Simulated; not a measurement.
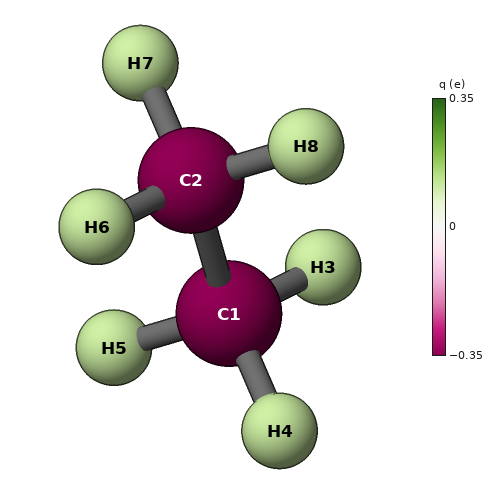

Atoms are coloured by their Mulliken charges. The geometry was computed by an optimisation with PBE0-D4/def2-TZVP. No frequency run is at hand to confirm it as a minimum. Level of theory: RKS PBE0-D4/def2-TZVP.

Give the Mulliken charges atom by atom.

```
atom  value (e)
  C1      −0.35
  C2      −0.35
  H3       0.12
  H4       0.12
  H5       0.12
  H6       0.12
  H7       0.12
  H8       0.12
```

Mulliken values depend strongly on the basis set and can even reverse the polarity of a bond.

Run time: the PBE0-D4/def2-TZVP relaxation behind this (8 atoms in its input) took 6 s of wall time on 2 threads of Arm Neoverse V1. The host was shared with other jobs. The program was a development build.
